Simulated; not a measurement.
## Geometry relaxation of GaBPN (part 1 of 2)

- system: GaBPN (slab, 4 atoms in the cell)
- method: DFT PBE+D3(BJ), scalar-relativistic, plane waves, PAW, no spin polarisation

The input holds or restrains some coordinates. Forces given for the steps count only the free coordinates.

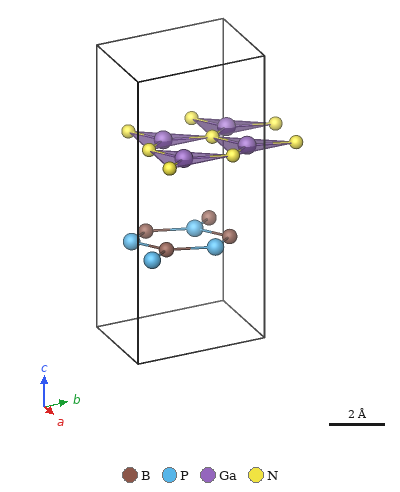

Fig. 1: The starting structure (polyhedral view of the 2 × 2 repeat of the cell, with the vacuum cut short, seen slightly off an axis; polyhedra are completed across the faces of the cell). An atom can appear more than once, as a periodic image.

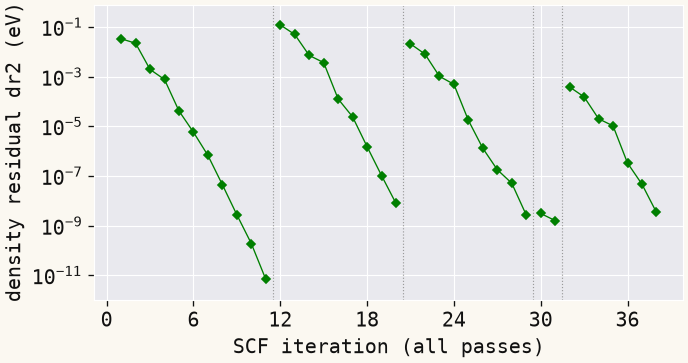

Fig. 2: Convergence of the self-consistent field: density residual dr2 against the SCF iteration. The dotted lines part the SCF passes of the relaxation: geometry steps, rejected trials and re-solves on a re-selected basis. The 5 passes take 2 to 11 iterations each, 38 in all.

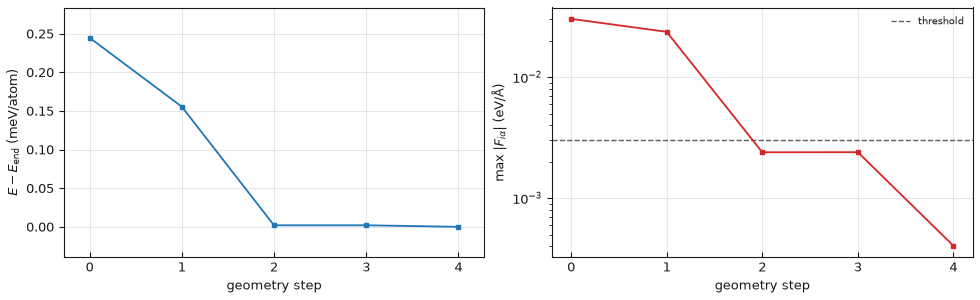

Fig. 3: Progress of the restrained relaxation, step by step (the first geometry is step 0 here and step 1 in the log).

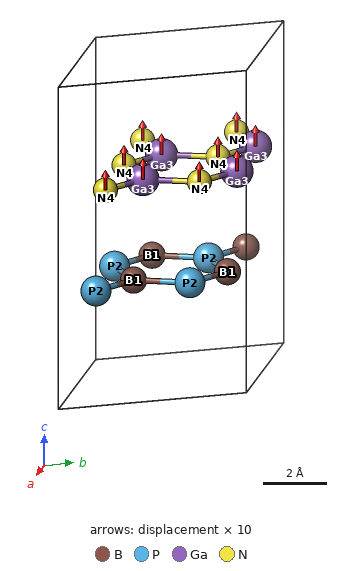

Fig. 4: The starting structure with the displacements as red arrows, magnified 10 times (ball-and-stick view of the 2 × 2 repeat of the cell, with the vacuum cut short, seen slightly off an axis). The energy falls by 0.2 meV per atom in 4 geometry steps. Largest force component: 0.03 eV/Å at the start, 0.0004 eV/Å at the end. The atom that moves furthest is Ga3 (0.072 Å). Largest moves by element: Ga 0.072 Å, N 0.069 Å, P 0.004 Å. B stays in place. The lattice vectors keep their values. (Atoms are counted from 1 in the order of the input.)

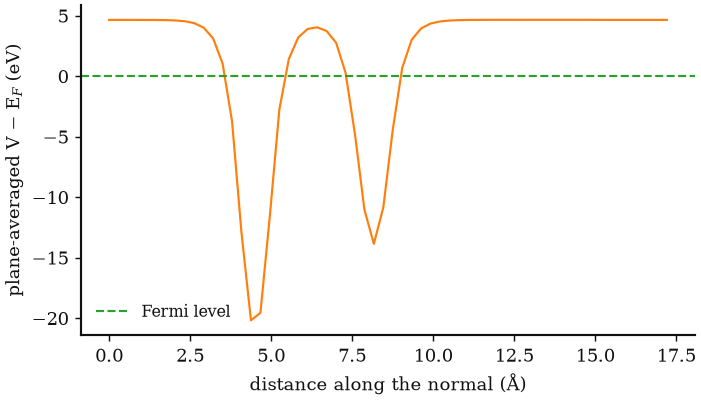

Fig. 5: Plane average of the electrostatic potential energy of an electron across the cell, from the Fermi level. The vacuum level lies 4.66 eV above the Fermi level.

The input that produced these results follows, with the program's output.

### The input
```yaml
crystal:
  lattice:
    - [3.2063209334, 0.0, 0.0]
    - [-1.6031604667, 2.776755381, 0.0]
    - [0.0, 0.0, 17.5]
  atoms:
    - { symbol: B, position: [0.3333333333, 0.6666666667, 0.2571428571] }
    - { symbol: P, position: [0.6666666667, 0.3333333333, 0.2573364788] }
    - { symbol: Ga, position: [0.6666666667, 0.8333333333, 0.4617143947] }
    - { symbol: "N", position: [1.0, 0.5, 0.4626899978] }
basis:
  ecutwfc: 420
kpoints:
  mp_grid: { grid: [9, 9, 1] }
hamiltonian:
  xc: pbe
  dispersion: d3bj
scf:
  occupations: { method: gaussian, width: 0.05 }
output:
  forces: true
  eigenvalues: true
relax:
  adjacent_minimum: "off"
  f_tol: 0.003
  max_steps: 20
  constraints: [{ site: 0 }, { sites: [1, 2, 3], fix: xy }]
efield:
  axis: 3
  dipole_correction: true
  ramp_width: 0.04
```

Launch command:
```bash
dft run input.yaml --threads 1 --pin off --max-ram 3072MiB --backend cpu --events-out ev --progress --plain --runs-dir out
```

### Log
```
Engine: dft, x86_64-unknown-linux-gnu
Pseudopotentials: kind: paw
Pseudopotential: B, paw, valence charge 3, recommended cutoff 420 eV (normal), B.paw
Pseudopotential: P, paw, valence charge 5, recommended cutoff 420 eV (normal), P.paw
Pseudopotential: Ga, paw, valence charge 13, recommended cutoff 420 eV (normal), Ga.paw
Pseudopotential: N, paw, valence charge 5, recommended cutoff 420 eV (normal), N.paw
Functional definition: PBE
  parameter kappa = 0.804
  parameter beta = 0.06672455060314922
  exchange = pbe_x(kappa = kappa, mu = beta*pi^2/3)
  correlation = pbe_c(beta = beta)
Crystal: 4 atoms, lattice volume = 155.805 Å³
Basis set: ecut = 420 eV, 3119 PW (Γ), exchange–correlation on 48×48×240 points (8 copies of the dense FFT grid, shifted against one another)
Bands: 17, of which v1, the nominal top of the filled ones, is band 13 counted from 1 (12 counted from 0)
Symmetry: 2 space group operations
Space group: Cm (ITA 8), of the structure as read, at distance tolerance 5.4e-5 Å
k-points: 25 of 81 (time reversal used)
Non-local potential: B, projectors of the file, l = 0: 2, l = 1: 2, l = 2: 1
Non-local potential: P, projectors of the file, l = 0: 2, l = 1: 2, l = 2: 2
Non-local potential: Ga, projectors of the file, l = 0: 2, l = 1: 2, l = 2: 3, l = 3: 1
Non-local potential: N, projectors of the file, l = 0: 2, l = 1: 2, l = 2: 1
PAW form: soft (Blöchl's): semilocal exchange-correlation on the pseudo side does not see the compensation charge
PAW one-centre angular grid: B, 110 points (default); XC on 64 Gauss nodes
PAW one-centre angular grid: P, 110 points (default); XC on 64 Gauss nodes
PAW one-centre angular grid: Ga, 590 points (default); XC on 64 Gauss nodes
PAW one-centre angular grid: N, 110 points (default); XC on 64 Gauss nodes
Initial density: superposition of atomic densities (neutral atoms: chi_scale 0, normalization atom), corrected by the library's trained network
Initial wavefunctions: pseudopotential atomic-orbital guess
Functional: x = pbe(κ = 0.804, μ = 0.2195149727645171), c = pbe(β = 0.06672455060314922)
SCF iter   1: F=—  HF=-5079.481641 eV  |F-HF|=—  |Δ(HF+E_count)|=         —  Δρ=2.13e-3  dr2=3.31e-2  ethr=1.77e-3  p=0.042 e·Å  D=4.82e-2 V/Å  ΔV_dip=-0.84 eV  dr2_dipole=8.65e-3  V_vac-E_F(+/−)=3.70/4.54 eV  ⟨swp⟩=7.2  Hψ=2831  notcnv=0
efield: sawtooth ramp at fractional position 0.8399 (placed from the atoms, in the widest stretch of the axis that holds none; the zero of the levels goes with the place), width 0.0400; the density the first Hamiltonian is built on has a dipole p = 0.042 e·Å; the dipole correction subtracts the counter field D = 4.82e-2 V/Å, which shifts the + side's vacuum level by -0.84 eV against the − side's; the planar-averaged density in the ramp window peaks in size at 1.4e-4 e/Å³
preconditioner: auto → none  [insulator: Δε(μ)=0.779 eV  Ē_g=13.214 eV  σ=0.050 eV  W_gap=1.00  n_scr=10 (ndim 8)  ℏωp=15.2 eV  f_vac=0.574  D(μ)=0.00/eV (n_scr^D=0)  ε∞_Penn≈2.3]
SCF iter   2: F=—  HF=-5079.475196 eV  |F-HF|=—  |Δ(HF+E_count)|=   6.44e-3  Δρ=2.04e-3  dr2=2.19e-2  ethr=1.27e-4  p=-0.020 e·Å  D=-2.26e-2 V/Å  ΔV_dip=0.40 eV  dr2_dipole=6.16e-3  V_vac-E_F(+/−)=4.90/4.50 eV  ⟨swp⟩=4.2  Hψ=1209  notcnv=0
SCF iter   3: F=—  HF=-5079.470127 eV  |F-HF|=—  |Δ(HF+E_count)|=   5.07e-3  Δρ=7.64e-4  dr2=1.93e-3  ethr=8.42e-5  p=0.011 e·Å  D=1.27e-2 V/Å  ΔV_dip=-0.22 eV  dr2_dipole=7.63e-4  V_vac-E_F(+/−)=4.44/4.66 eV  ⟨swp⟩=3.1  Hψ=759  notcnv=0
SCF iter   4: F=—  HF=-5079.469845 eV  |F-HF|=—  |Δ(HF+E_count)|=   2.82e-4  Δρ=4.85e-4  dr2=7.59e-4  ethr=7.43e-6  p=-0.000 e·Å  D=-5.17e-4 V/Å  ΔV_dip=0.01 eV  dr2_dipole=2.68e-5  V_vac-E_F(+/−)=4.61/4.60 eV  ⟨swp⟩=2.3  Hψ=801  notcnv=0
SCF iter   5: F=—  HF=-5079.469757 eV  |F-HF|=—  |Δ(HF+E_count)|=   8.84e-5  Δρ=2.02e-4  dr2=4.11e-5  ethr=2.92e-6  p=-0.000 e·Å  D=-3.94e-4 V/Å  ΔV_dip=0.01 eV  dr2_dipole=1.14e-7  V_vac-E_F(+/−)=4.65/4.64 eV  ⟨swp⟩=2.0  Hψ=541  notcnv=0
SCF iter   6: F=—  HF=-5079.469757 eV  |F-HF|=—  |Δ(HF+E_count)|=   2.38e-7  Δρ=5.46e-5  dr2=5.75e-6  ethr=1.58e-7  p=-0.001 e·Å  D=-6.05e-4 V/Å  ΔV_dip=0.01 eV  dr2_dipole=1.38e-7  V_vac-E_F(+/−)=4.66/4.65 eV  ⟨swp⟩=2.2  Hψ=622  notcnv=0
SCF iter   7: F=—  HF=-5079.469761 eV  |F-HF|=—  |Δ(HF+E_count)|=   3.99e-6  Δρ=2.15e-5  dr2=6.67e-7  ethr=2.21e-8  p=-0.000 e·Å  D=-4.71e-4 V/Å  ΔV_dip=0.01 eV  dr2_dipole=1.80e-8  V_vac-E_F(+/−)=4.66/4.65 eV  ⟨swp⟩=2.4  Hψ=702  notcnv=0
iter 8 did not close the SCF: its close was put off until two iterations running show no level that it waits for move by more than its bar (scf_convergence_deferred on its scf_iter line)
SCF iter   8: F=-5079.469761 eV  HF=-5079.469761 eV  |F-HF|=9.45e-8  |Δ(HF+E_count)|=   7.87e-7  Δρ=6.74e-6  dr2=4.41e-8  ethr=8.65e-10  p=-0.000 e·Å  D=-5.47e-4 V/Å  ΔV_dip=0.01 eV  dr2_dipole=8.91e-10  V_vac-E_F(+/−)=4.66/4.65 eV  ⟨swp⟩=9.0  Hψ=2370  notcnv=0
iter 9 did not close the SCF: its close was put off until two iterations running show no level that it waits for move by more than its bar (scf_convergence_deferred on its scf_iter line)
SCF iter   9: F=-5079.469761 eV  HF=-5079.469761 eV  |F-HF|=3.04e-9  |Δ(HF+E_count)|=   1.00e-7  Δρ=1.53e-6  dr2=2.71e-9  ethr=1.70e-10  p=-0.000 e·Å  D=-5.27e-4 V/Å  ΔV_dip=0.01 eV  dr2_dipole=5.59e-12  V_vac-E_F(+/−)=4.66/4.65 eV  ⟨swp⟩=3.1  Hψ=1615  notcnv=0
iter 10 did not close the SCF: its close was put off until two iterations running show no level that it waits for move by more than its bar (scf_convergence_deferred on its scf_iter line)
SCF iter  10: F=-5079.469761 eV  HF=-5079.469761 eV  |F-HF|=1.05e-9  |Δ(HF+E_count)|=   2.82e-9  Δρ=3.76e-7  dr2=1.88e-10  ethr=1.04e-11  p=-0.000 e·Å  D=-5.25e-4 V/Å  ΔV_dip=0.01 eV  dr2_dipole=5.59e-13  V_vac-E_F(+/−)=4.66/4.65 eV  ⟨swp⟩=1.4  Hψ=1156  notcnv=0
SCF iter  11: F=-5079.469761 eV  HF=-5079.469761 eV  |F-HF|=1.43e-10  |Δ(HF+E_count)|=  9.92e-10  Δρ=7.44e-8  dr2=6.84e-12  ethr=1.00e-12  p=-0.000 e·Å  D=-5.25e-4 V/Å  ΔV_dip=0.01 eV  dr2_dipole=9.32e-13  V_vac-E_F(+/−)=4.66/4.65 eV  ⟨swp⟩=1.0  Hψ=1144  notcnv=0
SCF 1 converged in 11 iterations: F = -5079.469761 eV  dr2 = 6.84e-12
  greatest PAW one-centre occupation: 0.996 electrons in one spin orbital (limit 2), on the Ga atom at site 2 (counted from 0), in its partial waves of l = 2
relax step   1: F+E_penalty+E_count = -5079.46976148 eV  Δ(F+E_penalty+E_count) = +0.000e0 eV  max|allowed force component| = 3.034e-2 eV/Å  Δτ_max = 0.0000 Å  (11 SCF iters, dr2 threshold 2.25e-7 eV, accepted)
Initial density: handed on by an earlier stage of this run
Initial wavefunctions: those handed on with the density
iter 1 solved again at ethr=4.52e-4 eV; its pass at ethr=3.10e-3 eV (dr2=1.17e-1 eV) is discarded
SCF iter   1: F=—  HF=-5079.497924 eV  |F-HF|=—  |Δ(HF+E_count)|=         —  Δρ=9.27e-3  dr2=1.20e-1  ethr=4.52e-4  p=-0.000 e·Å  D=-5.09e-4 V/Å  ΔV_dip=0.01 eV  dr2_dipole=4.13e-3  V_vac-E_F(+/−)=4.67/4.66 eV  ⟨swp⟩=1.8  Hψ=2416  notcnv=0
efield: sawtooth ramp at fractional position 0.8399 (handed on by an earlier solve), width 0.0400; the density the first Hamiltonian is built on has a dipole p = -0.000 e·Å; the dipole correction subtracts the counter field D = -5.09e-4 V/Å, which shifts the + side's vacuum level by +0.01 eV against the − side's; the planar-averaged density in the ramp window peaks in size at 7.9e-6 e/Å³
preconditioner: auto → none  [insulator: Δε(μ)=0.791 eV  Ē_g=13.103 eV  σ=0.050 eV  W_gap=1.00  n_scr=10 (ndim 8)  ℏωp=15.2 eV  f_vac=0.559  D(μ)=0.00/eV (n_scr^D=0)  ε∞_Penn≈2.3]
SCF iter   2: F=—  HF=-5079.481879 eV  |F-HF|=—  |Δ(HF+E_count)|=   1.60e-2  Δρ=3.71e-3  dr2=4.94e-2  ethr=4.52e-4  p=-0.043 e·Å  D=-4.95e-2 V/Å  ΔV_dip=0.87 eV  dr2_dipole=1.22e-2  V_vac-E_F(+/−)=5.44/4.57 eV  ⟨swp⟩=3.4  Hψ=1118  notcnv=0
SCF iter   3: F=—  HF=-5079.470177 eV  |F-HF|=—  |Δ(HF+E_count)|=   1.17e-2  Δρ=2.98e-3  dr2=7.08e-3  ethr=1.90e-4  p=0.002 e·Å  D=2.02e-3 V/Å  ΔV_dip=-0.04 eV  dr2_dipole=6.83e-4  V_vac-E_F(+/−)=4.67/4.70 eV  ⟨swp⟩=3.4  Hψ=1076  notcnv=0
SCF iter   4: F=—  HF=-5079.470706 eV  |F-HF|=—  |Δ(HF+E_count)|=   5.29e-4  Δρ=1.26e-3  dr2=3.64e-3  ethr=2.72e-5  p=-0.009 e·Å  D=-1.04e-2 V/Å  ΔV_dip=0.18 eV  dr2_dipole=5.60e-4  V_vac-E_F(+/−)=4.75/4.57 eV  ⟨swp⟩=2.8  Hψ=836  notcnv=0
SCF iter   5: F=—  HF=-5079.470076 eV  |F-HF|=—  |Δ(HF+E_count)|=   6.30e-4  Δρ=4.94e-4  dr2=1.25e-4  ethr=1.40e-5  p=-0.001 e·Å  D=-1.23e-3 V/Å  ΔV_dip=0.02 eV  dr2_dipole=7.26e-7  V_vac-E_F(+/−)=4.67/4.65 eV  ⟨swp⟩=2.2  Hψ=601  notcnv=0
SCF iter   6: F=—  HF=-5079.470139 eV  |F-HF|=—  |Δ(HF+E_count)|=   6.33e-5  Δρ=1.28e-4  dr2=2.38e-5  ethr=4.80e-7  p=-0.002 e·Å  D=-2.03e-3 V/Å  ΔV_dip=0.04 eV  dr2_dipole=2.05e-6  V_vac-E_F(+/−)=4.68/4.65 eV  ⟨swp⟩=2.5  Hψ=914  notcnv=0
SCF iter   7: F=—  HF=-5079.470117 eV  |F-HF|=—  |Δ(HF+E_count)|=   2.16e-5  Δρ=4.08e-5  dr2=1.50e-6  ethr=9.14e-8  p=-0.001 e·Å  D=-1.48e-3 V/Å  ΔV_dip=0.03 eV  dr2_dipole=2.02e-9  V_vac-E_F(+/−)=4.68/4.65 eV  ⟨swp⟩=2.0  Hψ=573  notcnv=0
SCF iter   8: F=—  HF=-5079.470118 eV  |F-HF|=—  |Δ(HF+E_count)|=   5.09e-7  Δρ=1.10e-5  dr2=1.03e-7  ethr=5.77e-9  p=-0.001 e·Å  D=-1.52e-3 V/Å  ΔV_dip=0.03 eV  dr2_dipole=1.33e-10  V_vac-E_F(+/−)=4.68/4.65 eV  ⟨swp⟩=2.6  Hψ=797  notcnv=0
SCF iter   9: F=-5079.470118 eV  HF=-5079.470118 eV  |F-HF|=3.46e-9  |Δ(HF+E_count)|=   1.95e-8  Δρ=3.04e-6  dr2=7.76e-9  ethr=2.21e-10  p=-0.001 e·Å  D=-1.52e-3 V/Å  ΔV_dip=0.03 eV  dr2_dipole=3.87e-11  V_vac-E_F(+/−)=4.68/4.65 eV  ⟨swp⟩=7.0  Hψ=2096  notcnv=0
SCF 2 converged in 9 iterations: F = -5079.470118 eV  dr2 = 7.76e-9
relax step   2: F+E_penalty+E_count = -5079.47011801 eV  Δ(F+E_penalty+E_count) = -3.565e-4 eV  max|allowed force component| = 2.369e-2 eV/Å  Δτ_max = 0.1327 Å  (9 SCF iters, dr2 threshold 5.75e-8 eV, accepted)
```

Run time: the PBE+D3(BJ) relaxation behind this (4 atoms in its input) needed 43 s of wall time on one thread of Intel Xeon Platinum 8259CL (Skylake/Cascade Lake), with a peak memory of 0.47 GiB. The host was shared, and the program was a development build.
